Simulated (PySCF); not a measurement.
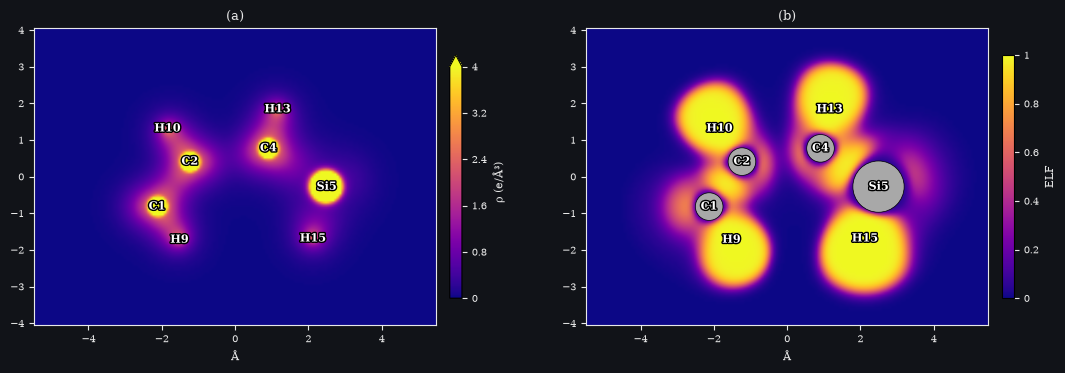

The picture shows: C5H12Si. (a) total electron density; (b) ELF on the plane of atoms C4, Si5 and H15. Grey discs cover the atomic cores in the ELF map.

Geometry: GFN2-xTB.

Computed with PBE0/pcSseg-1, SCF density, gas phase, non-relativistic (PySCF 2.14.0).

```yaml
atoms:
  - { symbol: C, position_ang: [2.1161, -0.8900, 0.1060] }
  - { symbol: C, position_ang: [1.1747, 0.1108, -0.5389] }
  - { symbol: C, position_ang: [-0.1550, -0.4466, -1.0746] }
  - { symbol: C, position_ang: [-0.9186, 0.6509, -0.3054] }
  - { symbol: Si, position_ang: [-2.3809, 0.1005, 0.7688] }
  - { symbol: C, position_ang: [0.3920, 1.0296, 0.4145] }
  - { symbol: H, position_ang: [2.9544, -0.3770, 0.5741] }
  - { symbol: H, position_ang: [2.5050, -1.5813, -0.6396] }
  - { symbol: H, position_ang: [1.5943, -1.4645, 0.8692] }
  - { symbol: H, position_ang: [1.7120, 0.6806, -1.3011] }
  - { symbol: H, position_ang: [-0.3604, -1.4528, -0.7109] }
  - { symbol: H, position_ang: [-0.2747, -0.4393, -2.1569] }
  - { symbol: H, position_ang: [-1.2228, 1.4496, -0.9853] }
  - { symbol: H, position_ang: [-2.8572, 1.2331, 1.5658] }
  - { symbol: H, position_ang: [-1.9295, -0.9707, 1.6620] }
  - { symbol: H, position_ang: [-3.4526, -0.3999, -0.0951] }
  - { symbol: H, position_ang: [0.4337, 0.6888, 1.4484] }
  - { symbol: H, position_ang: [0.6607, 2.0846, 0.3875] }
```

### What do the fields say about this system?

The section cuts through C, Si and H sites. C–C (1.52 Å): ρ is about 1.7 e/Å³ halfway; the ELF peaks at about 0.95 between the atoms: a shared electron pair. C–Si (1.90 Å): ρ at the midpoint is about 0.93 e/Å³; the ELF peaks at about 0.95 between the atoms; a shared electron pair. C–H (1.09 Å): ρ is about 2 e/Å³ halfway; the ELF climbs to about 1 towards the hydrogen, as it does in any bond to H (an ordinary covalent bond to hydrogen). Si–H (1.47 Å): ρ at the midpoint is about 0.8 e/Å³; the ELF climbs to about 1 towards the hydrogen.

The PBE0/pcSseg-1 NMR shielding run behind this (18 atoms in its input) took 49 s of wall time on one thread of Arm Neoverse N1, with a peak memory of 0.76 GiB. The host was shared, so the time is rough.
